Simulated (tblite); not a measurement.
**IPEA1-xTB run of C4H4N2 (pyrazine)**

What is the vertical ionisation energy of C4H4N2 (pyrazine) at IPEA1-xTB? Input form: a Python script.

The results are computed with tblite 0.8.0.

15 further runs of the same task are left out: 15 set aside as unsound or not needed.

### Step 1. The molecule

C4H4N2: 10 atoms, total charge 0, spin state singlet. SMILES: `c1cnccn1`. The shape is that of a PBE0-D4/def2-TZVP optimisation.

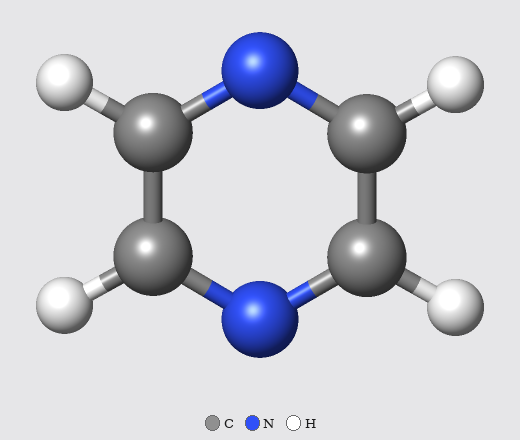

The structure, seen from a chosen angle (carbon grey, nitrogen blue, hydrogen white).

### Step 2. Energy and forces at IPEA1-xTB

calc.py reads:

```python
import json
import numpy as np
from tblite.interface import Calculator

symbols = ["C", "C", "N", "C", "C", "N", "H", "H", "H", "H"]
numbers = np.array([6, 6, 7, 6, 6, 7, 1, 1, 1, 1])
positions = np.array([  # bohr
    [0.900643, -1.790893, -1.512159],
    [-0.942217, -2.299986, 0.284593],
    [-1.837948, -0.521753, 1.807901],
    [-0.869274, 1.771618, 1.513104],
    [0.973587, 2.280710, -0.283459],
    [1.869506, 0.502478, -1.806767],
    [1.608913, -3.274139, -2.741426],
    [-1.710958, -4.191413, 0.495486],
    [-1.577543, 3.254864, 2.742371],
    [1.742327, 4.172137, -0.494541],
])

tb = Calculator("IPEA1-xTB", numbers, positions, charge=0, uhf=0)
tb.set("verbosity", 0)
tb.set("accuracy", 0.1)
tb.add("spin-polarization", 1.0)
res = tb.singlepoint()

print(f"Energy: {res.get('energy') * 627.5095:.8f} kcal/mol")
eps = np.atleast_2d(res.get("orbital-energies")) * 27.211386
occ = np.atleast_2d(res.get("orbital-occupations"))
filled = occ.sum(axis=0) if eps.shape[0] == 1 else occ[0]
homo = np.nonzero(filled > 0.5)[0].max()
print(f"HOMO {eps[0, homo]:.4f} eV")
if homo + 1 < eps.shape[1]:
    print(f"LUMO {eps[0, homo + 1]:.4f} eV, gap {eps[0, homo + 1] - eps[0, homo]:.4f} eV")
mu = res.get("dipole") * 2.541746
print(f"|mu|: {np.linalg.norm(mu):.4f} D, components " + " ".join(f"{c:.4f}" for c in mu))
q = res.get("charges")
g = res.get("gradient")
print("atom     charge      dE/dx        dE/dy        dE/dz   (Eh/bohr)")
for i, s in enumerate(symbols):
    print(f"{s:<2}{i + 1:<3} {q[i]:9.4f} {g[i, 0]:12.7f} {g[i, 1]:12.7f} {g[i, 2]:12.7f}")
print(f"gradient norm {np.linalg.norm(g):.6f} Eh/bohr")
out = {k: np.asarray(res.get(k)).tolist() for k in ("energy", "gradient", "charges", "dipole", "orbital-energies", "orbital-occupations")}
out.update(symbols=symbols, positions=(positions * 0.529177210903).tolist())
json.dump(out, open("results.json", "w"))
```

Run with:

```sh
$ python calc.py
```

What it wrote:

```text
Energy: -12228.17929716 kcal/mol
HOMO -11.1631 eV
LUMO -7.4346 eV, gap 3.7284 eV
|mu|: 0.0003 D, components -0.0003 -0.0001 -0.0001
atom     charge      dE/dx        dE/dy        dE/dz   (Eh/bohr)
C 1      0.0659   -0.0058391    0.0058573    0.0080886
C 2      0.0659    0.0060991    0.0091953   -0.0035449
N 3     -0.2262   -0.0081630   -0.0022270    0.0079839
C 4      0.0659    0.0058453   -0.0058884   -0.0081347
C 5      0.0659   -0.0061569   -0.0091984    0.0036191
N 6     -0.2262    0.0082055    0.0022602   -0.0079985
H 7      0.0472    0.0021414   -0.0039097   -0.0035343
H 8      0.0472   -0.0023055   -0.0051586    0.0007982
H 9      0.0472   -0.0021373    0.0039069    0.0035331
H 10     0.0472    0.0023105    0.0051624   -0.0008103
gradient norm 0.030666 Eh/bohr
```

Wall time 0.39 s (1 thread of Intel Xeon at 2.50GHz (Skylake/Cascade Lake), shared host).

### Step 3. The doublet cation, same level

xtb_job.py reads:

```python
"""IPEA1-xTB energy and gradient"""
import json
import numpy as np
from tblite.interface import Calculator
from tblite.interface import symbols_to_numbers

geometry = """
C      0.476600    -0.947700    -0.800200
C     -0.498600    -1.217100     0.150600
N     -0.972600    -0.276100     0.956700
C     -0.460000     0.937500     0.800700
C      0.515200     1.206900    -0.150000
N      0.989300     0.265900    -0.956100
H      0.851400    -1.732600    -1.450700
H     -0.905400    -2.218000     0.262200
H     -0.834800     1.722400     1.451200
H      0.922000     2.207800    -0.261700
"""
lines = [l.split() for l in geometry.strip().splitlines()]
symbols = [l[0] for l in lines]
numbers = np.array(symbols_to_numbers(symbols))
positions = np.array([l[1:4] for l in lines], float) / 0.529177210903

tb = Calculator("IPEA1-xTB", numbers, positions, charge=1, uhf=1)
tb.set("accuracy", 0.1)
tb.add("spin-polarization", 1.0)
res = tb.singlepoint()

print(f"total energy: {res.get('energy') * 627.5095:.8f} kcal/mol")
eps = np.atleast_2d(res.get("orbital-energies")) * 27.211386
occ = np.atleast_2d(res.get("orbital-occupations"))
filled = occ.sum(axis=0) if eps.shape[0] == 1 else occ[0]
homo = np.nonzero(filled > 0.5)[0].max()
print("  MO   occupation   energy/eV")
for i in range(max(0, homo - 4), min(eps.shape[1], homo + 5)):
    print(f"{i + 1:4d} {filled[i]:10.4f} {eps[0, i]:12.4f}")
mu = res.get("dipole") * 2.541746
print(f"Dipole moment: {np.linalg.norm(mu):.4f} D, components " + " ".join(f"{c:.4f}" for c in mu))
q = res.get("charges")
g = res.get("gradient")
print("atom     charge      dE/dx        dE/dy        dE/dz   (Eh/bohr)")
for i, s in enumerate(symbols):
    print(f"{s:<2}{i + 1:<3} {q[i]:9.4f} {g[i, 0]:12.7f} {g[i, 1]:12.7f} {g[i, 2]:12.7f}")
print(f"gradient norm {np.linalg.norm(g):.6f} Eh/bohr")
out = {k: np.asarray(res.get(k)).tolist() for k in ("energy", "gradient", "charges", "dipole", "orbital-energies", "orbital-occupations")}
out.update(symbols=symbols, positions=(positions * 0.529177210903).tolist())
json.dump(out, open("results.json", "w"))
```

Run with:

```sh
$ python xtb_job.py
```

What it wrote:

```text
------------------------------------------------------------
  cycle        total energy    energy error   density error
------------------------------------------------------------
      1     -18.81373417016  -1.9148911E+01   3.7668881E-01
      2     -18.89125509764  -7.7520927E-02   2.4663399E-01
      3     -18.87442201574   1.6833082E-02   1.4196444E-01
      4     -18.97360453422  -9.9182518E-02   7.9165477E-03
      5     -18.97371181732  -1.0728309E-04   3.6951363E-03
      6     -18.97370274593   9.0713889E-06   1.9814401E-03
      7     -18.97373837254  -3.5626614E-05   5.0436423E-04
      8     -18.97374081771  -2.4451620E-06   9.3203960E-05
      9     -18.97374081664   1.0631211E-09   6.9408090E-05
     10     -18.97374085784  -4.1199826E-08   1.1031429E-05
     11     -18.97374085818  -3.4156855E-10   3.3942812E-06
     12     -18.97374085818   5.8513194E-12   1.4273905E-06
------------------------------------------------------------

 total:                                   0.027 sec
total energy: -11906.20263905 kcal/mol
  MO   occupation   energy/eV
  11     1.0000     -20.1195
  12     1.0000     -19.7865
  13     1.0000     -19.3643
  14     1.0000     -18.0347
  15     1.0000     -17.0546
  16     0.0000     -13.4408
  17     0.0000     -12.0971
  18     0.0000     -10.9630
  19     0.0000      -9.2412
Dipole moment: 0.0467 D, components 0.0396 -0.0247 0.0013
atom     charge      dE/dx        dE/dy        dE/dz   (Eh/bohr)
C 1      0.1251   -0.0338114   -0.0154988    0.0309841
C 2      0.1251    0.0335790    0.0031562   -0.0347131
N 3     -0.0606   -0.0613545   -0.0169243    0.0598499
C 4      0.1251    0.0338145    0.0154693   -0.0310328
C 5      0.1251   -0.0336355   -0.0031606    0.0347752
N 6     -0.0606    0.0613979    0.0169568   -0.0598533
H 7      0.1552    0.0047657    0.0005061   -0.0049082
H 8      0.1552   -0.0047966   -0.0021556    0.0044122
H 9      0.1552   -0.0047610   -0.0005088    0.0049075
H 10     0.1552    0.0048020    0.0021597   -0.0044217
gradient norm 0.157618 Eh/bohr
```

It took 0.47 s on 1 thread of Intel Xeon at 2.50GHz (Skylake/Cascade Lake), shared host.

### Step 4. What came out

At IPEA1-xTB:

| quantity | value |
| --- | --- |
| singlet C4H4N2: total energy | -19.48684 Eh |
| singlet C4H4N2: dipole moment | 0.00 D |
| singlet C4H4N2: HOMO energy | -11.16 eV |
| singlet C4H4N2: LUMO energy | -7.43 eV |
| singlet C4H4N2: HOMO–LUMO gap | 3.73 eV |
| singlet C4H4N2: largest force on an atom | 0.601 eV/Å |
| doublet cation: total energy | -18.97374 Eh |
| doublet cation: HOMO energy (as the program lists it) | -17.05 eV |
| doublet cation: LUMO energy (as the program lists it) | -13.44 eV |
| doublet cation: largest force on an atom | 4.495 eV/Å |
| vertical ionisation energy (to the doublet cation) | 13.962 eV |

What this shows: Removing an electron at fixed nuclei costs 13.96 eV (1347 kJ/mol). The largest force (singlet C4H4N2) is 0.60 eV/Å: the shape isn't a stationary point for this species at this level. No empirical shift is applied, and without it xTB methods put this difference several eV too high. Mulliken charges (singlet C4H4N2) run from -0.23 on N6 to +0.07 on C4.
